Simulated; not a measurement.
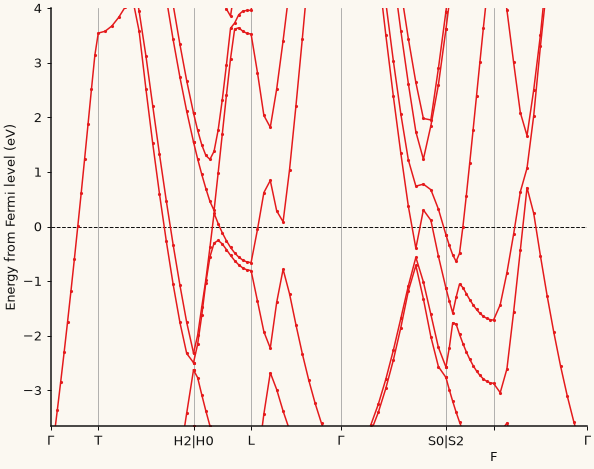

Write a caption that states what the plot shows.

Band structure of AlGa, space group R-3m (No. 166), 2 atoms in the cell. Method: DFT PBE, scalar-relativistic, plane waves, PAW, no spin polarisation, 24×24×24 k mesh, 420 eV cutoff, Gaussian smearing of 0.1 eV. Energies are counted from the Fermi level.

A metal: 3 bands cross the Fermi level along this path. Bands cross the Fermi level on every line of the path.

The structure is an invented one, so it need not be a known or stable phase.

The PBE single point behind this (2 atoms in its input) needed 64 s on one thread of Intel Xeon Platinum 8375C (Ice Lake), with a peak memory of 1.1 GiB. The host was shared, and the program was a development build.
